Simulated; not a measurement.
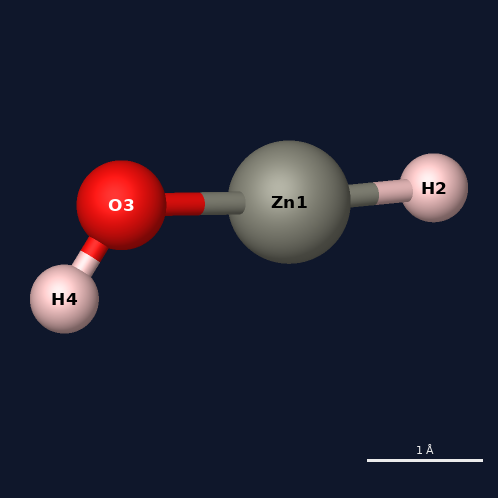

The geometry was computed by an optimisation with PBE0-D4/def2-TZVP.

Estimate the angles H2–Zn1–O3, Zn1–O3–H4.

| angle | degrees |
| --- | --- |
| H2–Zn1–O3 | 176.0 |
| Zn1–O3–H4 | 117.8 |

The PBE0-D4/def2-TZVP relaxation behind this (4 atoms in its input) took 11 s of wall time on 4 threads (processor not recorded). The program was a development build.
